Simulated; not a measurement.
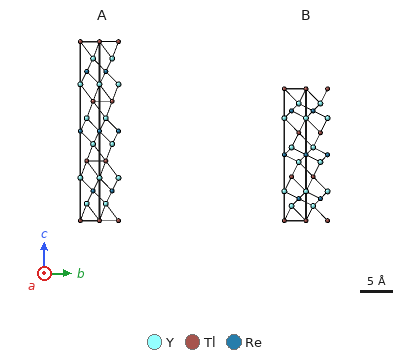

Two geometries of crystalline Y2TlRe (built on the layered alpha-NaFeO2 type) (coarse preliminary run), drawn at one scale. One is the start of a relaxation, the other its converged end. A ball-and-stick model of the conventional cell (3 times the calculation's cell), repeated 1 × 2 × 1 with one cell outlined, seen along the a axis. Lengths and directions refer to the drawn axes.

All numbers below come from an electronic-structure code, DFT PBE, scalar-relativistic, plane waves, PAW. Settings: plane-wave cutoff 420 eV; k-point mesh 6 × 6 × 6; occupations gaussian; smearing width 0.1 eV; no spin polarisation; cell and atoms relaxed; force threshold 0.04 eV/Å; at most 70 steps.

### Which geometry has the lower energy?

Structure A is the relaxed one. Case: layered alpha-NaFeO2 type (R-3m, No. 166). The largest moves relative to the cell, 0.48 Å, are those of Y atoms. Tl and Re stay in place. The volume changes by +5.8 %, with a = b 3.965 → 3.499 Å (−11.8 %), c 20.931 → 28.432 Å (+35.8 %). Among the contacts that change: Y–Y 3.257 → 4.571 Å, Tl–Tl 3.965 → 3.499 Å, Y–Y 3.965 → 3.499 Å, Re–Y 2.566 → 2.878 Å. Bond angles that change, for instance: Re–Y–Re 101.2° → 74.9°, Y–Re–Y 101.2° → 74.9°, Y–Re–Y 78.8° → 105.1°. The space group stays R-3m (No. 166). The energy falls by 2.727 eV per cell of the calculation in 11 accepted moves (14 points after the start). Largest force component: 3.4 eV/Å at the start, 0.029 eV/Å at the end. Pressure: 21.02 GPa at the start and −0.02 GPa at the end. The line search rejected the trial step at point 7 of the run, counted from 0. At 2 points the geometry stayed and the basis and grid were re-selected for the new cell (energy shift of 0.143 eV per cell of the calculation at most each time). The run took 81 s on 1 thread of Arm Neoverse V1, on a shared host, peak memory 0.42 GiB.
